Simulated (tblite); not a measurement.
## Geometry relaxation of C$_{3}$H$_{17}$ClF$_{2}$GeSi$_{5}$ (part 1 of 2)

- system: C$_{3}$H$_{17}$ClF$_{2}$GeSi$_{5}$, SMILES [CH3][GeH2][Si@@H](Cl)[Si@H](C)[Si@H]([SiH3])[Si](C)(F)F
- method: GFN2-xTB geometry optimisation, gas phase (tblite 0.8.0)

The run did not end well.

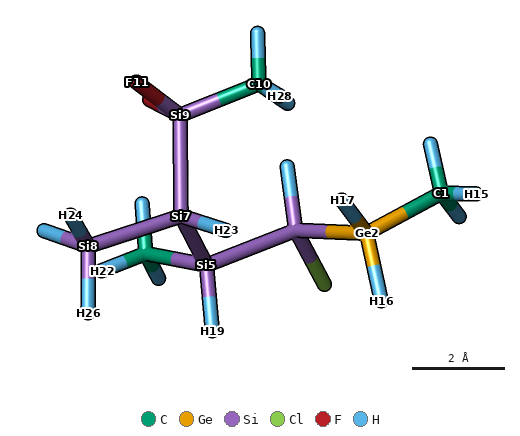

The input geometry (stick view, seen at a tilt; atoms are numbered from 1 in the order of the input). Sticks mark near contacts.

Input:
```
{"job": {"xc": "GFN2-xTB", "basis": "xTB", "kind": "relax"}, "charge": 0, "multiplicity": 1}
C      4.028300     1.364400     1.065700
Ge     2.709800    -0.042000     0.785900
Si     1.599700     0.335500    -1.182400
Cl     2.904000     0.103200    -2.804200
Si    -0.086800    -1.119600    -1.359100
C     -1.133000    -0.679100    -2.852800
Si    -1.339500    -1.066500     0.475900
Si    -3.102100    -2.389200     0.176700
Si    -2.047900     1.001900     0.899300
C     -0.719300     1.977100     1.767300
F     -3.412000     0.927100     1.895200
F     -2.469400     1.764500    -0.545700
H      3.492300     2.346000     1.128100
H      4.740500     1.373700     0.217100
H      4.563500     1.197200     2.016700
H      3.430400    -1.416300     0.733400
H      1.708300    -0.048800     1.975900
H      1.049500     1.700600    -1.196800
H      0.460800    -2.468200    -1.531700
H     -1.529200     0.347600    -2.721200
H     -0.505500    -0.713800    -3.760700
H     -1.965900    -1.398000    -2.939500
H     -0.551900    -1.548500     1.637800
H     -3.944600    -2.394200     1.385300
H     -3.891900    -1.887500    -0.961600
H     -2.657900    -3.762600    -0.104600
H      0.166400     2.085000     1.098600
H     -0.417300     1.451400     2.695400
H     -1.099000     2.987100     2.017100
```

The first line tells a small driver script what to run in tblite; the rest is the geometry in Å.

Run on 1 CPU thread, shared host.

Launch command:
```bash
OMP_NUM_THREADS=1 python <driver script> task.json out
```

What the program printed:
```
step      E/eV     max force
  0   -1082.13254    1.862
  1   -1082.41850    1.100
  2   -1082.57920    1.092
  3   -1082.63384    0.900
  4   -1082.76933    0.793
  5   -1082.81715    0.647
  6   -1082.88879    0.455
  7   -1082.92007    0.423
  8   -1082.95369    0.344
  9   -1082.97564    0.461
 10   -1082.99790    0.463
 11   -1083.01737    0.329
 12   -1083.03601    0.353
 13   -1083.05234    0.261
 14   -1083.06516    0.287
 15   -1083.07533    0.253
 16   -1083.08404    0.207
 17   -1083.09180    0.178
 18   -1083.09973    0.207
 19   -1083.10825    0.186
 20   -1083.11702    0.173
 21   -1083.12476    0.155
 22   -1083.12972    0.140
 23   -1083.13268    0.121
 24   -1083.13532    0.102
 25   -1083.13820    0.117
 26   -1083.14132    0.135
 27   -1083.14437    0.114
 28   -1083.14716    0.117
 29   -1083.14994    0.128
 30   -1083.15259    0.134
 31   -1083.15453    0.112
 32   -1083.15577    0.070
 33   -1083.15661    0.061
 34   -1083.15734    0.089
 35   -1083.15812    0.100
 36   -1083.15890    0.074
 37   -1083.15963    0.067
 38   -1083.16031    0.067
 39   -1083.16088    0.067
 40   -1083.16130    0.056
 41   -1083.16163    0.050
 42   -1083.16190    0.041
 43   -1083.16215    0.049
 44   -1083.16238    0.045
 45   -1083.16256    0.034
 46   -1083.16256    0.034
 47   -1083.16263    0.026
 48   -1083.16283    0.027
 49   -1083.16290    0.029
 50   -1083.16311    0.036
 51   -1083.16325    0.038
 52   -1083.16342    0.030
 53   -1083.16356    0.031
 54   -1083.16374    0.039
 55   -1083.16392    0.037
 56   -1083.16410    0.028
 57   -1083.16428    0.028
 58   -1083.16444    0.024
 59   -1083.16459    0.025
 60   -1083.16475    0.033
 61   -1083.16496    0.038
 62   -1083.16523    0.040
 63   -1083.16551    0.030
 64   -1083.16573    0.029
 65   -1083.16589    0.028
 66   -1083.16603    0.031
 67   -1083.16616    0.033
 68   -1083.16628    0.025
 69   -1083.16639    0.028
 70   -1083.16652    0.032
 71   -1083.16670    0.034
 72   -1083.16689    0.031
 73   -1083.16705    0.021
 74   -1083.16716    0.022
 75   -1083.16727    0.026
 76   -1083.16740    0.033
 77   -1083.16754    0.030
 78   -1083.16765    0.024
 79   -1083.16775    0.025
 80   -1083.16783    0.022
 81   -1083.16791    0.023
 82   -1083.16799    0.026
 83   -1083.16807    0.022
 84   -1083.16815    0.018
 85   -1083.16823    0.022
 86   -1083.16830    0.020
 87   -1083.16837    0.022
 88   -1083.16844    0.017
 89   -1083.16850    0.020
 90   -1083.16855    0.017
 91   -1083.16860    0.014
 92   -1083.16865    0.017
 93   -1083.16871    0.023
 94   -1083.16878    0.027
 95   -1083.16884    0.020
 96   -1083.16889    0.012
 97   -1083.16892    0.010
 98   -1083.16894    0.013
 99   -1083.16897    0.013
100   -1083.16899    0.015
101   -1083.16902    0.013
102   -1083.16906    0.014
103   -1083.16910    0.017
104   -1083.16915    0.015
105   -1083.16920    0.017
106   -1083.16925    0.014
107   -1083.16930    0.017
108   -1083.16935    0.022
109   -1083.16941    0.020
110   -1083.16946    0.015
111   -1083.16951    0.016
112   -1083.16956    0.018
113   -1083.16963    0.018
114   -1083.16969    0.017
115   -1083.16974    0.020
116   -1083.16978    0.018
117   -1083.16982    0.017
118   -1083.16986    0.017
119   -1083.16992    0.019
120   -1083.16999    0.027
121   -1083.17006    0.023
122   -1083.17011    0.019
123   -1083.17015    0.014
124   -1083.17020    0.018
125   -1083.17026    0.025
126   -1083.17033    0.025
127   -1083.17039    0.021
128   -1083.17046    0.019
129   -1083.17052    0.020
130   -1083.17059    0.020
131   -1083.17066    0.019
132   -1083.17072    0.016
133   -1083.17078    0.020
134   -1083.17086    0.022
135   -1083.17096    0.026
136   -1083.17105    0.023
137   -1083.17111    0.014
138   -1083.17116    0.014
139   -1083.17124    0.023
140   -1083.17140    0.040
141   -1083.17165    0.049
142   -1083.17192    0.039
143   -1083.17211    0.021
144   -1083.17221    0.018
145   -1083.17231    0.025
146   -1083.17247    0.031
147   -1083.17269    0.038
148   -1083.17289    0.031
149   -1083.17310    0.036
150   -1083.17324    0.024
151   -1083.17348    0.029
152   -1083.17360    0.024
153   -1083.17380    0.027
154   -1083.17395    0.027
155   -1083.17418    0.041
156   -1083.17444    0.046
157   -1083.17469    0.031
158   -1083.17489    0.030
159   -1083.17504    0.032
160   -1083.17516    0.027
161   -1083.17530    0.030
162   -1083.17547    0.026
163   -1083.17568    0.028
164   -1083.17589    0.029
165   -1083.17616    0.034
166   -1083.17639    0.028
167   -1083.17657    0.027
168   -1083.17674    0.025
169   -1083.17691    0.026
170   -1083.17708    0.037
171   -1083.17727    0.034
172   -1083.17749    0.030
173   -1083.17763    0.023
174   -1083.17776    0.026
175   -1083.17787    0.020
176   -1083.17797    0.021
177   -1083.17805    0.017
178   -1083.17815    0.021
179   -1083.17825    0.025
180   -1083.17839    0.027
181   -1083.17853    0.033
182   -1083.17865    0.027
183   -1083.17872    0.016
184   -1083.17876    0.017
185   -1083.17880    0.015
186   -1083.17885    0.018
187   -1083.17890    0.019
188   -1083.17895    0.020
189   -1083.17898    0.013
190   -1083.17900    0.012
191   -1083.17902    0.015
192   -1083.17906    0.018
193   -1083.17911    0.025
194   -1083.17916    0.023
195   -1083.17920    0.016
196   -1083.17924    0.018
197   -1083.17928    0.019
198   -1083.17932    0.021
199   -1083.17935    0.019
200   -1083.17938    0.012
201   -1083.17941    0.010
202   -1083.17943    0.012
203   -1083.17946    0.013
204   -1083.17948    0.014
205   -1083.17951    0.014
206   -1083.17954    0.011
207   -1083.17957    0.010
208   -1083.17959    0.010
209   -1083.17961    0.011
210   -1083.17964    0.012
211   -1083.17966    0.010
212   -1083.17968    0.010
213   -1083.17970    0.008
214   -1083.17972    0.013
215   -1083.17974    0.012
216   -1083.17976    0.008
217   -1083.17977    0.009
218   -1083.17979    0.012
219   -1083.17982    0.020
220   -1083.17985    0.020
221   -1083.17987    0.013
222   -1083.17988    0.006
223   -1083.17989    0.008
224   -1083.17991    0.011
225   -1083.17992    0.012
226   -1083.17994    0.010
227   -1083.17996    0.006
228   -1083.17997    0.008
229   -1083.17998    0.009
230   -1083.17999    0.009
231   -1083.18000    0.008
232   -1083.18001    0.007
233   -1083.18002    0.007
234   -1083.18004    0.010
235   -1083.18005    0.011
236   -1083.18007    0.012
237   -1083.18008    0.008
238   -1083.18009    0.006
239   -1083.18010    0.006
240   -1083.18011    0.008
241   -1083.18012    0.009
242   -1083.18014    0.008
243   -1083.18015    0.008
244   -1083.18017    0.008
245   -1083.18018    0.009
246   -1083.18020    0.009
247   -1083.18022    0.012
248   -1083.18024    0.012
249   -1083.18026    0.010
250   -1083.18028    0.011
251   -1083.18030    0.008
252   -1083.18032    0.009
253   -1083.18034    0.009
254   -1083.18035    0.010
255   -1083.18037    0.009
256   -1083.18038    0.009
257   -1083.18040    0.009
258   -1083.18041    0.010
259   -1083.18043    0.009
260   -1083.18044    0.010
261   -1083.18045    0.009
262   -1083.18047    0.011
263   -1083.18048    0.011
264   -1083.18050    0.009
265   -1083.18052    0.013
266   -1083.18054    0.011
267   -1083.18056    0.012
268   -1083.18059    0.014
269   -1083.18063    0.016
270   -1083.18068    0.020
271   -1083.18072    0.018
272   -1083.18076    0.014
273   -1083.18080    0.011
274   -1083.18083    0.014
275   -1083.18087    0.016
276   -1083.18089    0.015
277   -1083.18092    0.010
278   -1083.18094    0.010
279   -1083.18096    0.013
280   -1083.18098    0.016
281   -1083.18101    0.013
282   -1083.18103    0.009
283   -1083.18105    0.009
284   -1083.18106    0.011
285   -1083.18108    0.012
286   -1083.18110    0.012
287   -1083.18112    0.012
288   -1083.18115    0.014
289   -1083.18119    0.014
290   -1083.18122    0.015
291   -1083.18126    0.014
292   -1083.18129    0.011
293   -1083.18131    0.010
294   -1083.18134    0.011
295   -1083.18137    0.018
296   -1083.18142    0.024
297   -1083.18150    0.032
298   -1083.18156    0.030
299   -1083.18162    0.018
300   -1083.18167    0.018
301   -1083.18172    0.021
302   -1083.18179    0.030
303   -1083.18188    0.033
304   -1083.18197    0.025
305   -1083.18207    0.022
306   -1083.18215    0.030
307   -1083.18225    0.036
308   -1083.18233    0.033
309   -1083.18241    0.026
310   -1083.18249    0.021
311   -1083.18263    0.031
312   -1083.18272    0.035
313   -1083.18295    0.038
314   -1083.18316    0.038
315   -1083.18326    0.047
316   -1083.18359    0.036
317   -1083.18379    0.029
318   -1083.18414    0.030
319   -1083.18431    0.040
320   -1083.18477    0.049
321   -1083.18523    0.034
322   -1083.18552    0.048
323   -1083.18571    0.050
324   -1083.18601    0.041
325   -1083.18645    0.042
326   -1083.18694    0.050
327   -1083.18771    0.063
328   -1083.18844    0.081
329   -1083.18863    0.085
330   -1083.18935    0.049
331   -1083.18962    0.032
332   -1083.19015    0.033
333   -1083.19036    0.035
334   -1083.19075    0.051
335   -1083.19118    0.052
336   -1083.19184    0.065
337   -1083.19254    0.063
338   -1083.19339    0.067
339   -1083.19445    0.101
340   -1083.19555    0.132
341   -1083.19713    0.149
342   -1083.19951    0.115
343   -1083.20372    0.160
344   -1083.20537    0.126
345   -1083.20784    0.101
346   -1083.21185    0.144
347   -1083.21455    0.076
348   -1083.21711    0.083
349   -1083.22088    0.086
350   -1083.22198    0.122
351   -1083.22413    0.109
352   -1083.22641    0.095
353   -1083.22844    0.097
354   -1083.23067    0.109
355   -1083.23324    0.141
356   -1083.23589    0.148
357   -1083.23826    0.109
358   -1083.24001    0.093
359   -1083.24180    0.106
360   -1083.24370    0.107
361   -1083.24569    0.091
362   -1083.24738    0.090
363   -1083.24902    0.091
364   -1083.25082    0.100
365   -1083.25291    0.107
366   -1083.25492    0.085
367   -1083.25664    0.074
368   -1083.25796    0.094
369   -1083.25918    0.101
370   -1083.26046    0.088
371   -1083.26182    0.082
372   -1083.26323    0.093
373   -1083.26463    0.096
374   -1083.26588    0.083
375   -1083.26698    0.093
376   -1083.26795    0.080
377   -1083.26886    0.074
378   -1083.26968    0.068
379   -1083.27040    0.050
380   -1083.27102    0.054
381   -1083.27184    0.073
382   -1083.27290    0.100
383   -1083.27402    0.098
384   -1083.27488    0.062
385   -1083.27547    0.046
386   -1083.27593    0.044
387   -1083.27639    0.043
388   -1083.27683    0.046
389   -1083.27720    0.046
390   -1083.27754    0.038
391   -1083.27794    0.051
392   -1083.27845    0.064
393   -1083.27901    0.052
394   -1083.27949    0.037
395   -1083.27988    0.036
396   -1083.28025    0.049
397   -1083.28064    0.057
398   -1083.28103    0.051
399   -1083.28142    0.044
400   -1083.28180    0.050
401   -1083.28224    0.048
402   -1083.28276    0.046
403   -1083.28325    0.042
404   -1083.28360    0.034
405   -1083.28381    0.027
406   -1083.28398    0.029
407   -1083.28416    0.033
408   -1083.28437    0.033
409   -1083.28463    0.040
410   -1083.28492    0.045
411   -1083.28524    0.037
412   -1083.28553    0.038
413   -1083.28577    0.027
414   -1083.28594    0.029
415   -1083.28608    0.028
416   -1083.28619    0.020
417   -1083.28630    0.024
418   -1083.28640    0.027
419   -1083.28651    0.034
420   -1083.28660    0.032
421   -1083.28669    0.022
422   -1083.28675    0.020
423   -1083.28681    0.017
424   -1083.28687    0.025
425   -1083.28694    0.031
426   -1083.28703    0.035
427   -1083.28715    0.032
428   -1083.28728    0.035
429   -1083.28740    0.027
430   -1083.28752    0.024
431   -1083.28765    0.026
432   -1083.28778    0.022
433   -1083.28789    0.022
434   -1083.28798    0.021
435   -1083.28806    0.020
436   -1083.28813    0.018
437   -1083.28821    0.023
438   -1083.28831    0.027
439   -1083.28841    0.028
440   -1083.28853    0.025
441   -1083.28865    0.020
442   -1083.28876    0.019
443   -1083.28885    0.017
444   -1083.28893    0.018
445   -1083.28900    0.016
446   -1083.28908    0.021
447   -1083.28914    0.016
448   -1083.28921    0.019
449   -1083.28927    0.017
450   -1083.28935    0.019
451   -1083.28943    0.018
452   -1083.28950    0.016
453   -1083.28955    0.019
454   -1083.28959    0.017
455   -1083.28965    0.016
456   -1083.28972    0.018
457   -1083.28980    0.018
458   -1083.28986    0.017
459   -1083.28991    0.015
460   -1083.28996    0.013
461   -1083.29000    0.016
462   -1083.29004    0.017
463   -1083.29009    0.018
464   -1083.29013    0.020
465   -1083.29019    0.017
466   -1083.29024    0.017
467   -1083.29030    0.016
468   -1083.29035    0.014
469   -1083.29039    0.011
470   -1083.29042    0.013
471   -1083.29046    0.015
472   -1083.29051    0.018
473   -1083.29056    0.019
474   -1083.29063    0.019
475   -1083.29069    0.017
476   -1083.29073    0.014
477   -1083.29076    0.013
478   -1083.29079    0.014
479   -1083.29083    0.016
480   -1083.29087    0.019
481   -1083.29092    0.016
482   -1083.29095    0.017
483   -1083.29099    0.015
484   -1083.29103    0.017
485   -1083.29108    0.019
486   -1083.29112    0.015
487   -1083.29116    0.015
488   -1083.29120    0.015
489   -1083.29124    0.015
490   -1083.29128    0.013
491   -1083.29131    0.011
492   -1083.29134    0.012
493   -1083.29136    0.012
494   -1083.29138    0.012
495   -1083.29141    0.014
496   -1083.29144    0.014
497   -1083.29147    0.012
498   -1083.29150    0.013
499   -1083.29153    0.015
500   -1083.29156    0.016
501   -1083.29160    0.014
502   -1083.29163    0.013
503   -1083.29166    0.011
504   -1083.29168    0.016
505   -1083.29171    0.017
506   -1083.29175    0.016
507   -1083.29178    0.012
508   -1083.29182    0.012
509   -1083.29185    0.012
510   -1083.29188    0.010
511   -1083.29190    0.013
512   -1083.29192    0.012
513   -1083.29195    0.011
514   -1083.29197    0.009
515   -1083.29199    0.010
516   -1083.29201    0.009
517   -1083.29203    0.011
518   -1083.29205    0.010
519   -1083.29207    0.010
520   -1083.29209    0.011
521   -1083.29211    0.010
522   -1083.29213    0.010
523   -1083.29215    0.010
524   -1083.29217    0.012
525   -1083.29220    0.012
526   -1083.29223    0.012
527   -1083.29227    0.015
528   -1083.29232    0.017
529   -1083.29237    0.016
530   -1083.29243    0.015
531   -1083.29249    0.014
532   -1083.29253    0.016
533   -1083.29257    0.016
534   -1083.29260    0.014
535   -1083.29265    0.017
536   -1083.29271    0.022
537   -1083.29276    0.017
538   -1083.29280    0.011
539   -1083.29283    0.014
540   -1083.29287    0.016
541   -1083.29292    0.021
542   -1083.29295    0.017
543   -1083.29298    0.011
544   -1083.29301    0.012
545   -1083.29304    0.012
546   -1083.29307    0.015
```

Trajectory as extended XYZ (Å, eV, eV/Å), 12 frames, from step=0 to step=546:
```
29
Properties=species:S:1:pos:R:3:forces:R:3 step=0 energy=-1082.13254
C     4.0283    1.3644    1.0657    0.1760   0.5700   0.3320
Ge    2.7098   -0.0420    0.7859    0.0320  -0.5100   0.3170
Si    1.5997    0.3355   -1.1824    0.9340   0.6360  -1.0000
Cl    2.9040    0.1032   -2.8042   -0.3910   0.2430   0.6280
Si   -0.0868   -1.1196   -1.3591    0.4610  -0.7650  -0.9420
C    -1.1330   -0.6791   -2.8528   -0.2980   0.1370  -0.4430
Si   -1.3395   -1.0665    0.4759    0.2750  -0.4430   1.1050
Si   -3.1021   -2.3892    0.1767   -1.2770  -0.9690   0.0580
Si   -2.0479    1.0019    0.8993   -1.6590   0.8420  -0.0700
C    -0.7193    1.9771    1.7673    0.3550   0.7890   0.2020
F    -3.4120    0.9271    1.8952    1.2480   0.3830  -1.1700
F    -2.4694    1.7645   -0.5457    0.1920  -0.5720   1.5300
H     3.4923    2.3460    1.1281    0.6350  -0.7300  -0.0970
H     4.7405    1.3737    0.2171   -0.3500   0.1570   0.6220
H     4.5635    1.1972    2.0167   -0.0360   0.2870  -0.5230
H     3.4304   -1.4163    0.7334   -0.2930   0.4620   0.2760
H     1.7083   -0.0488    1.9759    0.5060  -0.1660  -0.3260
H     1.0495    1.7006   -1.1968    0.2060   0.1060  -0.1250
H     0.4608   -2.4682   -1.5317    0.0070  -0.2520  -0.1090
H    -1.5292    0.3476   -2.7212    0.1070  -0.7050  -0.3070
H    -0.5055   -0.7138   -3.7607   -0.6000   0.0700   0.3420
H    -1.9659   -1.3980   -2.9395    0.3580   0.5520  -0.2350
H    -0.5519   -1.5485    1.6378   -0.0330   0.1470  -0.0260
H    -3.9446   -2.3942    1.3853   -0.0630  -0.1420  -0.2360
H    -3.8919   -1.8875   -0.9616   -0.0270  -0.1800   0.1250
H    -2.6579   -3.7626   -0.1046   -0.1960   0.0510  -0.0220
H     0.1664    2.0850    1.0986   -0.6260  -0.0230   0.6750
H    -0.4173    1.4514    2.6954   -0.1270   0.5170  -0.6310
H    -1.0990    2.9871    2.0171    0.4830  -0.4930   0.0510
29
Properties=species:S:1:pos:R:3:forces:R:3 step=49 energy=-1083.16290
C     4.1763    1.4548    1.1719   -0.0040   0.0000  -0.0030
Ge    2.8416    0.0578    0.7541    0.0130   0.0020   0.0130
Si    1.6680    0.3243   -1.2653    0.0090   0.0000  -0.0120
Cl    3.0470    0.2060   -2.7605   -0.0070  -0.0100   0.0020
Si   -0.1080   -1.1935   -1.4792   -0.0160  -0.0060  -0.0010
C    -1.1914   -0.7186   -2.9758    0.0100   0.0010   0.0040
Si   -1.5029   -1.2224    0.4165    0.0260  -0.0060   0.0110
Si   -3.3861   -2.5890    0.2261   -0.0060   0.0000   0.0020
Si   -1.9254    0.9716    0.9986    0.0130  -0.0050   0.0010
C    -0.6874    2.1277    1.8430   -0.0060  -0.0100  -0.0040
F    -3.3121    1.1077    1.8128   -0.0040   0.0030   0.0010
F    -2.3760    1.7175   -0.3650   -0.0020   0.0040   0.0010
H     3.7014    2.4305    1.2447    0.0000   0.0030   0.0010
H     4.9274    1.5068    0.3867    0.0000   0.0030   0.0030
H     4.6836    1.2534    2.1128   -0.0090  -0.0030  -0.0040
H     3.5662   -1.2662    0.8484   -0.0030   0.0100  -0.0050
H     1.9044   -0.0255    1.9408    0.0020   0.0030   0.0000
H     1.2082    1.7206   -1.3379   -0.0080   0.0070  -0.0020
H     0.4113   -2.5501   -1.7648    0.0030   0.0050  -0.0080
H    -1.6230    0.2693   -2.8420    0.0030  -0.0040  -0.0010
H    -0.6210   -0.7044   -3.8996    0.0040   0.0060   0.0030
H    -2.0116   -1.4186   -3.1093    0.0140   0.0050  -0.0020
H    -0.6832   -1.7506    1.5380   -0.0020   0.0070  -0.0110
H    -4.2403   -2.6425    1.4147   -0.0090   0.0030   0.0060
H    -4.2362   -2.1741   -0.8945    0.0000   0.0080   0.0090
H    -2.9634   -3.9660   -0.0557   -0.0160  -0.0060   0.0020
H     0.1919    2.2773    1.2209   -0.0050  -0.0070   0.0100
H    -0.3497    1.7211    2.7918   -0.0040   0.0020  -0.0100
H    -1.1294    3.1033    2.0385    0.0030  -0.0150  -0.0050
```

Cost: the GFN2-xTB geometry optimisation behind this (29 atoms in its input) lasted 14 s of wall time on one thread of Arm Neoverse V1. The machine was shared, so the time is rough.
